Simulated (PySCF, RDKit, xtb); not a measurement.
**Si2H5O+: from the formula to a structure**

Given the formula Si2H5O+ (charge +1) and nothing else, which arrangement of the atoms is the most stable in the gas at 400 K, and what are its properties?

The funnel: GFN2-xTB relaxations, single points with a density functional, relaxations at BLYP-D3(BJ)/def2-SVP, harmonic vibrations (at GFN2-xTB), and a last energy at a higher level. All values are calculated.

1 further run of the same task is left out (set aside as unsound or not needed).

### Step 1. Drawing up candidates

A program enumerates the bonding patterns with one Lewis structure each (two rings at most, one unusual centre or charged pair), with their diastereomers. O–O, O–halogen and N–halogen bonds and N–N–N chains are not drawn. That gives 11 candidates.

```csv
label,SMILES,spin
c107,[OH2+][SiH2][SiH],triplet
c253,[OH2+][SiH2][SiH],singlet
c284,[SiH][OH+][SiH3],triplet
c351,[OH2+][SiH]=[SiH2],singlet
c374,O[SiH+][SiH3],singlet
c422,O[SiH2][SiH2+],singlet
c481,[SiH2+]O[SiH3],singlet
c498,[OH2+][Si][SiH3],singlet
c766,[SiH][OH+][SiH3],singlet
c858,[OH+]1[SiH2][SiH2]1,singlet
c968,[OH2+][Si][SiH3],triplet
```

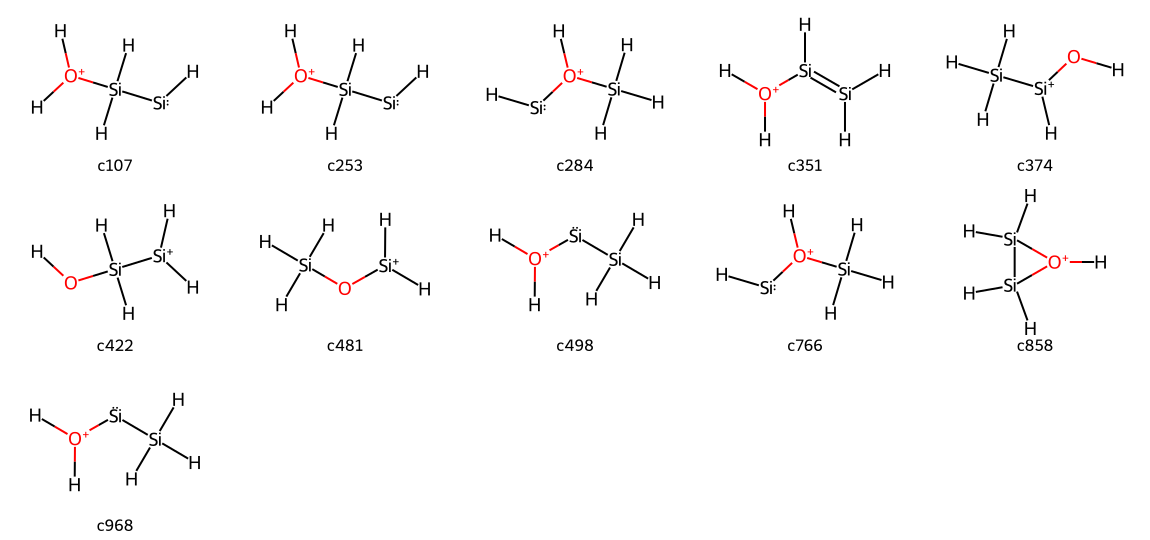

Structural formulas of the candidates.

Candidates are built by distance geometry, with a force field where one applies, in up to four conformers (letters a to d). 16 starts with atoms placed at random are added, to find patterns that the rules miss.

### Step 2. Cheap relaxation of all starts

All 30 starts are relaxed the same way. One of them, c422a (enumerated, embedded by distance geometry and MMFF94), in full:

start.xyz reads:

```xyz
8
c422a
O     -1.562671     1.767852     2.641509
Si    -1.799626     0.785619     1.309179
Si    -3.826274     1.085842     0.319425
H     -2.078720     1.620709     3.410214
H     -1.759181    -0.628888     1.896434
H     -0.713608     0.920231     0.363230
H     -4.947952     0.832350     1.318013
H     -3.926559     2.443172    -0.191399
```

Launch:

```console
$ xtb start.xyz --gfn 2 --opt --chrg 1
```

Output, shortened:

```text
* xtb version 6.7.1
[...]
          :  # basis functions                  29          :
[...]
          :  # electrons                        18          :
[...]
          :  Hamiltonian                  GFN2-xTB          :
[...]
          :  net charge                          1          :
          :  unpaired electrons                  0          :
[...]
   *** convergence criteria satisfied after 13 iterations ***
[...]
   *** GEOMETRY OPTIMIZATION CONVERGED AFTER 36 ITERATIONS ***
[...]
   *** convergence criteria satisfied after 3 iterations ***
[...]
         ::                     SUMMARY                     ::
         :::::::::::::::::::::::::::::::::::::::::::::::::::::
         :: total energy              -9.684150028307 Eh    ::
         :: gradient norm              0.000557792877 Eh/a0 ::
         :: HOMO-LUMO gap              2.675387807161 eV    ::
         ::.................................................::
         :: SCC energy                -9.757238446623 Eh    ::
         :: -> isotropic ES            0.129990999989 Eh    ::
         :: -> anisotropic ES         -0.009785729457 Eh    ::
         :: -> anisotropic XC         -0.011675534970 Eh    ::
         :: -> dispersion             -0.003438635031 Eh    ::
         :: repulsion energy           0.073088418315 Eh    ::
         :: add. restraining           0.000000000000 Eh    ::
         :: total charge               1.000000000000 e     ::
         :::::::::::::::::::::::::::::::::::::::::::::::::::::
[...]
         9        2.0000           -0.5812008             -15.8153 (HOMO)
        10                         -0.4828821             -13.1399 (LUMO)
[...]
          | TOTAL ENERGY               -9.684150028307 Eh   |
          | GRADIENT NORM               0.000557792877 Eh/α |
          | HOMO-LUMO GAP               2.675387807161 eV   |
           -------------------------------------------------
[...]
```

### Step 3. Distinct minima at GFN2-xTB

30 of the 30 relaxations converged; the search merged 6 into others by its test of bonds and energy. 24 distinct structures remain, the lowest 22 here:

```csv
label,start,SMILES after,spin,energy (kcal/mol),note
c481a,drawn,[SiH2][O][SiH3] ‡,singlet,0.0,
c374a,drawn,O[SiH+][SiH3],singlet,37.4,
c422a,drawn,O[SiH2][SiH2+],singlet,42.9,
c858a,drawn,[OH+]1[SiH2][SiH2]1,singlet,49.1,
c685,random,[SiH][OH+][SiH3],singlet,49.9,
c109,random,[SiH][OH+][SiH3],singlet,49.9,
c766a,drawn,[SiH][OH+][SiH3],singlet,50.0,
c815,random,[H][H].[SiH][O][SiH2] ‡,singlet,54.7,fell apart
c789,random,[H][H].[SiH][O][SiH2] ‡,singlet,55.6,fell apart
c002,random,[OH][Si].[SiH4] ‡,singlet,60.6,fell apart
c519,random,[OH][SiH2][H][SiH] ‡,singlet,71.9,H-bridged
c835,random,[OH][SiH2][H][SiH] ‡,singlet,72.3,H-bridged
c125,random,[H][H].[OH][SiH][SiH] ‡,singlet,75.6,fell apart
c191,random,[H][H].[OH][Si][SiH2] ‡,singlet,76.5,fell apart
c253a,drawn,[OH2].[SiH][SiH2] ‡,singlet,84.4,loosely bound
c351a,drawn and random,[OH2].[SiH][SiH2] ‡,singlet,86.1,loosely bound
c598,random and drawn,[OH2+][Si][SiH3],singlet,88.9,
c514,random,[OH2+][Si][SiH3],singlet,89.1,
c871,random,[H][H].[SiH][OH][SiH] ‡,singlet,104.9,fell apart
c284a,drawn,[SiH][OH+][SiH3],triplet,104.9,
c107b,drawn,[OH2].[SiH][SiH2] ‡,triplet,114.0,fell apart
c968b,drawn,[OH2+][Si][SiH3],triplet,118.5,
```

‡ marks the bonded skeleton alone, with all bonds drawn single: no Lewis structure was assigned that passes a check against the bond lengths.

GFN2-xTB has no spin polarisation, so it can't rank spin states and is rough for open shells.

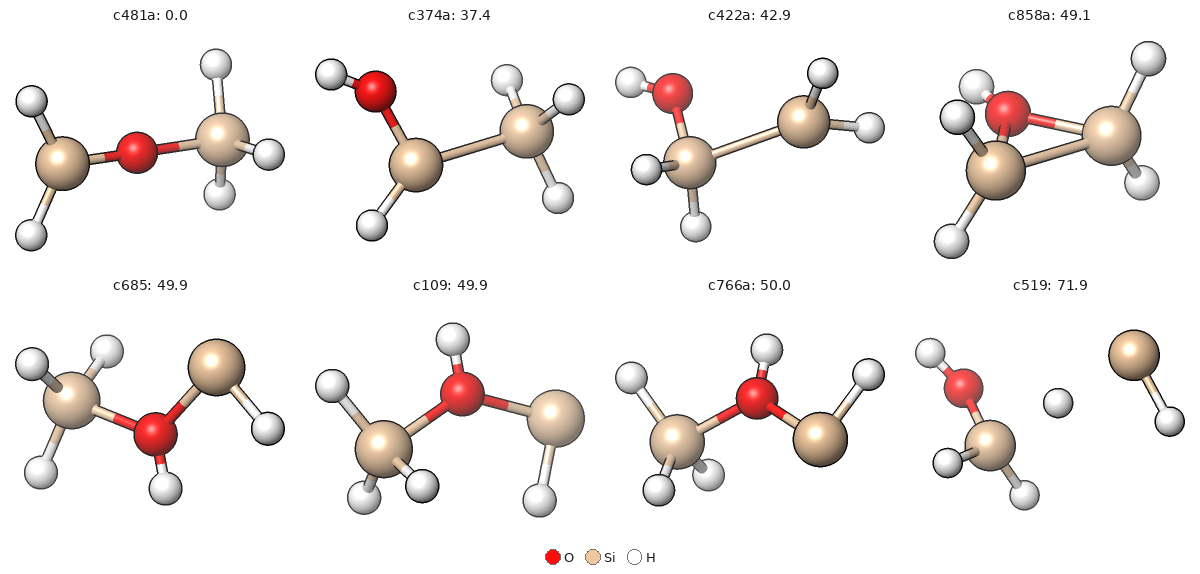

The 8 lowest minima that did not fall apart, with their GFN2-xTB energies in kcal/mol.

### Step 4. Single points on the low minima

A choice of the minima (the low ones first, few conformers of a pattern, up to a cap) and the lowest that fell apart get a single point at r2SCAN-D4/def2-SVP on the tight-binding geometry, and one at HF/STO-3G for comparison. Some singlets are also tried as triplets at the same geometry (label ending in t). The first, c481a:

start.xyz reads:

```xyz
8

O     -2.600881     1.071209     1.608052
Si    -2.759509     0.932229     3.141229
Si    -2.409455     1.221122    -0.144074
H     -1.552597     0.660661     3.896064
H     -4.099371     1.084560     3.670575
H     -1.079974     1.809234    -0.214578
H     -2.533621    -0.180733    -0.515716
H     -3.531693     2.092148    -0.460488
```

job.py reads:

```python
from pyscf import gto, dft

mol = gto.Mole()
mol.atom = 'start.xyz'
mol.spin = 0
mol.charge = 1
mol.basis = 'def2-svp'
mol.verbose = 3
mol.max_memory = 3720
mol.build()

myscf = dft.RKS(mol, xc='r2scan')
myscf = myscf.density_fit(auxbasis='def2-universal-jkfit')
myscf.grids.level = 3
myscf.disp = 'd4'
myscf.max_cycle = 100
myscf.conv_tol = 1e-09
myscf.kernel()
if not myscf.converged:
    myscf = myscf.newton().run(myscf.mo_coeff, myscf.mo_occ)

energy = myscf.e_tot
print('Final energy', energy)
```

Launch:

```console
$ OMP_NUM_THREADS=2 python job.py
```

Output:

```text
converged SCF energy = -656.622856794195
Final energy -656.6228567941951
```

Run time: 7.2 s. Hardware: 2 threads of Arm Neoverse V1, shared host; peak memory 0.37 GiB.

Relative energies in kcal/mol, each column from its lowest structure that stays in one piece:

```csv
label,SMILES,spin,GFN2-xTB,HF/STO-3G,r2SCAN-D4/def2-SVP
c481a,[SiH2][O][SiH3] ‡,singlet,0.0,0.0,0.0
c858a,[OH+]1[SiH2][SiH2]1,singlet,49.1,4.8,12.0
c374a,O[SiH+][SiH3],singlet,37.4,10.6,15.5
c422a,O[SiH2][SiH2+],singlet,42.9,31.6,33.2
c815,[H][H].[SiH][O][SiH2] ‡,singlet,54.7,59.9,51.4
c481at,[SiH2][O][SiH3] ‡,triplet,–,–,100.2
c374at,O[SiH+][SiH3],triplet,–,–,103.1
c858at,[OH+]1[SiH2][SiH2]1,triplet,–,–,114.6
```

‡ marks the bonded skeleton alone, with all bonds drawn single: no Lewis structure was assigned that passes a check against the bond lengths.

### Step 5. Starts that the search flagged

The search flagged some starts as rearranged, broken or without a Lewis structure after GFN2-xTB; these are relaxed at r2SCAN-D4/def2-SVP instead (label ending in r). The first, c351ar:

start.xyz reads:

```xyz
8
H5OSi2
O     -2.887132     0.443803     2.760878
Si    -2.368401    -0.008813     1.210582
Si    -3.126793     1.603788    -0.290247
H     -3.265118     1.380499     2.744405
H     -2.114077     0.487563     3.390319
H     -0.884425     0.008698     1.295548
H     -3.978907     2.400603     0.585204
H     -1.976383     2.347616    -0.629173
```

input.py reads:

```python
from pyscf import gto, dft
from pyscf.geomopt.geometric_solver import kernel as optimise

mol = gto.M(
    atom='start.xyz',
    verbose=3,
    charge=1,
    basis='def2-svp',
    max_memory=3720,
)

ks = dft.RKS(mol)
ks.xc = 'r2scan'
ks = ks.density_fit(auxbasis='def2-universal-jkfit')
ks.max_cycle = 100
ks.disp = 'd4'
ks.grids.level = 3
ks.conv_tol = 1e-09
converged, mol_eq = optimise(ks, maxsteps=120, convergence_set='GAU')
print('converged:', converged)
print(mol_eq.tostring())

ks.reset(mol_eq)
mol = mol_eq
ks.kernel()
if not ks.converged:
    ks = ks.newton().run(ks.mo_coeff, ks.mo_occ)
e_tot = ks.e_tot
print('Final energy', e_tot)
```

Launch:

```console
$ OMP_NUM_THREADS=2 python input.py
```

Output:

```text
#|     Arguments passed to driver run_optimizer():      |#
convergence_set           GAU
maxiter                   120
----------------------------------------------------------
Custom engine selected.
Bonds will be generated from interatomic distances less than 1.20 times sum of covalent radii
24 internal coordinates being used (instead of 24 Cartesians)
Internal coordinate system (atoms numbered from 1):
Distance 1-2
Distance 1-4
Distance 1-5
Distance 2-3
Distance 2-6
Distance 3-7
Distance 3-8
Angle 2-1-4
Angle 2-1-5
Angle 4-1-5
Angle 1-2-3
Angle 1-2-6
Angle 3-2-6
Angle 2-3-7
Angle 2-3-8
Angle 7-3-8
Dihedral 4-1-2-3
Dihedral 4-1-2-6
Dihedral 5-1-2-3
Dihedral 5-1-2-6
Dihedral 1-2-3-7
Dihedral 1-2-3-8
Dihedral 6-2-3-7
Dihedral 6-2-3-8
Translation-X 1-8
Translation-Y 1-8
Translation-Z 1-8
Rotation-A 1-8
Rotation-B 1-8
Rotation-C 1-8
> ===== Optimization Info: ====
> Job type: Energy minimization
> Maximum number of optimization cycles: 120
> Initial / maximum trust radius (Angstrom): 0.100 / 0.300
> Convergence Criteria:
> Will converge when all 5 criteria are reached:
>  |Delta-E| < 1.00e-06
>  RMS-Grad  < 3.00e-04
>  Max-Grad  < 4.50e-04
>  RMS-Disp  < 1.20e-03
>  Max-Disp  < 1.80e-03
> === End Optimization Info ===

Geometry optimization cycle 1
Cartesian coordinates (Angstrom)
 Atom        New coordinates             dX        dY        dZ
   O  -2.887132   0.443803   2.760878    0.000000  0.000000  0.000000
  Si  -2.368401  -0.008813   1.210582    0.000000  0.000000 -0.000000
  Si  -3.126793   1.603788  -0.290247    0.000000  0.000000  0.000000
[... 4 lines of this table left out ...]
   H  -1.976383   2.347616  -0.629173    0.000000  0.000000  0.000000

WARN: Mole.unit (angstrom) is changed to Bohr

converged SCF energy = -656.470799817387
--------------- DFRKS_Scanner gradients ---------------
         x                y                z
0 O     0.0111636966    -0.0445633215    -0.0687641600
1 Si    -0.0204396095    -0.0141512459     0.0951617334
2 Si     0.0092463878     0.0304605561    -0.0360056045
[... 4 lines of this table left out ...]
7 H    -0.0285289880    -0.0074572610     0.0219971410
----------------------------------------------
cycle 1: E = -656.470799817  dE = -656.471  norm(grad) = 0.146581
Step    0 : Gradient = 5.182e-02/9.836e-02 (rms/max) Energy = -656.4707998174
Hessian Eigenvalues: 2.30000e-02 2.30000e-02 5.00000e-02 ... 3.63420e-01 4.59357e-01 4.80665e-01

Geometry optimization cycle 2
Cartesian coordinates (Angstrom)
 Atom        New coordinates             dX        dY        dZ
   O  -2.878304   0.436773   2.823804    0.008828 -0.007030  0.062926
  Si  -2.341056   0.057965   1.170648    0.027345  0.066778 -0.039934
  Si  -3.113623   1.619239  -0.301608    0.013170  0.015451 -0.011361
[... 4 lines of this table left out ...]
   H  -1.949439   2.356985  -0.785263    0.026944  0.009369 -0.156090
converged SCF energy = -656.49482258403
--------------- DFRKS_Scanner gradients ---------------
         x                y                z
0 O     0.0032342853    -0.0179605459    -0.0315545003
1 Si    -0.0125258138    -0.0203437563     0.0529120078
2 Si    -0.0018124203     0.0095355110    -0.0341382059
[... 4 lines of this table left out ...]
7 H    -0.0082216304     0.0035641842     0.0152630847
----------------------------------------------
cycle 2: E = -656.494822584  dE = -0.0240228  norm(grad) = 0.0816471
Step    1 : Displace = 1.052e-01/1.594e-01 (rms/max) Trust = 1.000e-01 (=) Grad = 2.887e-02/5.806e-02 (rms/max) E (change) = -656.4948225840 (-2.402e-02) Quality = 1.107
Hessian Eigenvalues: 2.28615e-02 2.30067e-02 4.98839e-02 ... 3.49907e-01 4.60260e-01 4.79949e-01

[... 8 lines left out ...]
converged SCF energy = -656.5161154794
[... 20 lines left out ...]
converged SCF energy = -656.53461147182
[... 20 lines left out ...]
converged SCF energy = -656.538722075361
[... 20 lines left out ...]
converged SCF energy = -656.542375553746
[... 20 lines left out ...]
converged SCF energy = -656.544034010154
[... 20 lines left out ...]
converged SCF energy = -656.520568407682
[... 21 lines left out ...]
converged SCF energy = -656.544218839125
[... 20 lines left out ...]
converged SCF energy = -656.546260788688
[... 20 lines left out ...]
converged SCF energy = -656.54683767657
[... 20 lines left out ...]
converged SCF energy = -656.548015454263
[... 20 lines left out ...]
converged SCF energy = -656.548443202805
[... 20 lines left out ...]
converged SCF energy = -656.549074471205
[... 20 lines left out ...]
converged SCF energy = -656.54940363667
[... 20 lines left out ...]
converged SCF energy = -656.550116041017
[... 20 lines left out ...]
converged SCF energy = -656.550596844732
[... 20 lines left out ...]
converged SCF energy = -656.55098454848
[... 20 lines left out ...]
converged SCF energy = -656.551044068861
[... 20 lines left out ...]
converged SCF energy = -656.551069740832
[... 20 lines left out ...]
converged SCF energy = -656.551074425839
[... 12 lines left out ...]
Geometry optimization cycle 22
Cartesian coordinates (Angstrom)
 Atom        New coordinates             dX        dY        dZ
   O  -2.675280   0.626049   2.871630    0.001583 -0.002024 -0.001238
  Si  -2.174160   0.288543   1.074087    0.002468 -0.001447 -0.000789
  Si  -2.679254   2.123614  -0.075789    0.000377 -0.001604 -0.000179
[... 4 lines of this table left out ...]
   H  -2.465070   2.008454  -1.544504   -0.004798 -0.001201 -0.000836
converged SCF energy = -656.55107515001
--------------- DFRKS_Scanner gradients ---------------
         x                y                z
0 O    -0.0000507234     0.0000665301     0.0000012663
1 Si    -0.0000622222    -0.0000070259     0.0001346665
2 Si     0.0000586994     0.0000230725    -0.0000320833
[... 4 lines of this table left out ...]
7 H     0.0000004672     0.0000142321     0.0000004093
----------------------------------------------
cycle 22: E = -656.55107515  dE = -7.2417e-07  norm(grad) = 0.000201506
Step   21 : Displace = 2.355e-03/3.694e-03 (rms/max) Trust = 3.000e-01 (=) Grad = 7.124e-05/1.485e-04 (rms/max) E (change) = -656.5510751500 (-7.242e-07) Quality = 0.762
Hessian Eigenvalues: 1.33498e-03 9.31895e-03 1.68217e-02 ... 4.23647e-01 4.71781e-01 4.90612e-01

Geometry optimization cycle 23
Cartesian coordinates (Angstrom)
 Atom        New coordinates             dX        dY        dZ
   O  -2.671627   0.622784   2.869132    0.003653 -0.003265 -0.002498
  Si  -2.169571   0.286282   1.072109    0.004589 -0.002261 -0.001978
  Si  -2.679745   2.120822  -0.075838   -0.000491 -0.002792 -0.000049
[... 4 lines of this table left out ...]
   H  -2.471280   2.007020  -1.545338   -0.006209 -0.001434 -0.000833
converged SCF energy = -656.551075224935
--------------- DFRKS_Scanner gradients ---------------
         x                y                z
0 O    -0.0000754980     0.0000231704    -0.0001248204
1 Si    -0.0000002864     0.0000432505     0.0001375946
2 Si     0.0000446115    -0.0000527678     0.0000194822
[... 4 lines of this table left out ...]
7 H    -0.0000460502     0.0000132809     0.0000339562
----------------------------------------------
cycle 23: E = -656.551075225  dE = -7.49251e-08  norm(grad) = 0.000244264
Step   22 : Displace = 2.926e-03/4.210e-03 (rms/max) Trust = 3.000e-01 (=) Grad = 8.636e-05/1.477e-04 (rms/max) E (change) = -656.5510752249 (-7.493e-08) Quality = 0.073
Hessian Eigenvalues: 1.36060e-03 5.64701e-03 1.58584e-02 ... 4.21217e-01 4.71775e-01 4.90678e-01

Geometry optimization cycle 24
Cartesian coordinates (Angstrom)
 Atom        New coordinates             dX        dY        dZ
   O  -2.668544   0.620625   2.867598    0.003083 -0.002159 -0.001534
  Si  -2.166624   0.284705   1.070476    0.002947 -0.001577 -0.001633
  Si  -2.680723   2.118959  -0.075864   -0.000978 -0.001863 -0.000027
[... 4 lines of this table left out ...]
   H  -2.473948   2.006675  -1.545692   -0.002668 -0.000344 -0.000354
converged SCF energy = -656.551075194366
--------------- DFRKS_Scanner gradients ---------------
         x                y                z
0 O    -0.0000549982     0.0000229556    -0.0001372871
1 Si     0.0000182634     0.0000500238     0.0000869415
2 Si     0.0000045172    -0.0000641281     0.0000449085
[... 4 lines of this table left out ...]
7 H    -0.0000355161     0.0000047504     0.0000371916
----------------------------------------------
cycle 24: E = -656.551075194  dE = 3.05689e-08  norm(grad) = 0.000226019
Step   23 : Displace = 1.443e-03/2.203e-03 (rms/max) Trust = 1.463e-03 (-) Grad = 7.991e-05/1.497e-04 (rms/max) E (change) = -656.5510751944 (+3.057e-08) Quality = -0.040
Hessian Eigenvalues: 1.34297e-03 2.70975e-03 1.42541e-02 ... 4.14762e-01 4.71907e-01 4.90677e-01

Geometry optimization cycle 25
Cartesian coordinates (Angstrom)
 Atom        New coordinates             dX        dY        dZ
   O  -2.666538   0.619396   2.867037    0.002006 -0.001229 -0.000561
  Si  -2.165224   0.283727   1.069437    0.001401 -0.000978 -0.001040
  Si  -2.681526   2.118014  -0.076002   -0.000803 -0.000945 -0.000137
[... 4 lines of this table left out ...]
   H  -2.474592   2.006760  -1.545939   -0.000644  0.000085 -0.000247
converged SCF energy = -656.551075295622
--------------- DFRKS_Scanner gradients ---------------
         x                y                z
0 O    -0.0000293107     0.0000401463    -0.0000787830
1 Si     0.0000109223     0.0000187710     0.0000256355
2 Si    -0.0000303913    -0.0000282949     0.0000351628
[... 4 lines of this table left out ...]
7 H    -0.0000036378    -0.0000057189     0.0000200142
----------------------------------------------
cycle 25: E = -656.551075296  dE = -1.01257e-07  norm(grad) = 0.00014087
Step   24 : Displace = 7.654e-04/1.276e-03 (rms/max) Trust = 7.214e-04 (-) Grad = 4.980e-05/9.315e-05 (rms/max) E (change) = -656.5510752956 (-1.013e-07) Quality = 0.144
Hessian Eigenvalues: 1.34297e-03 2.70975e-03 1.42541e-02 ... 4.14762e-01 4.71907e-01 4.90677e-01
Converged! =D

converged: True
O          -2.66653792        0.61939579        2.86703738
Si         -2.16522373        0.28372674        1.06943666
Si         -2.68152615        2.11801364       -0.07600172
[... 4 lines of this table left out ...]
H          -2.47459195        2.00676009       -1.54593928
converged SCF energy = -656.551075295594
Final energy -656.5510752955937
```

Run time: 3.1 min. Hardware: 2 threads of Arm Neoverse V1, shared host; peak memory 0.74 GiB.

Energies at r2SCAN-D4/def2-SVP after that relaxation, from the lowest structure of the screen (which was not relaxed at this level):

```csv
label,SMILES,spin,energy (kcal/mol)
c351ar,[OH2+][SiH]=[SiH2],singlet,45.0
```

[end of part 1 of 3]
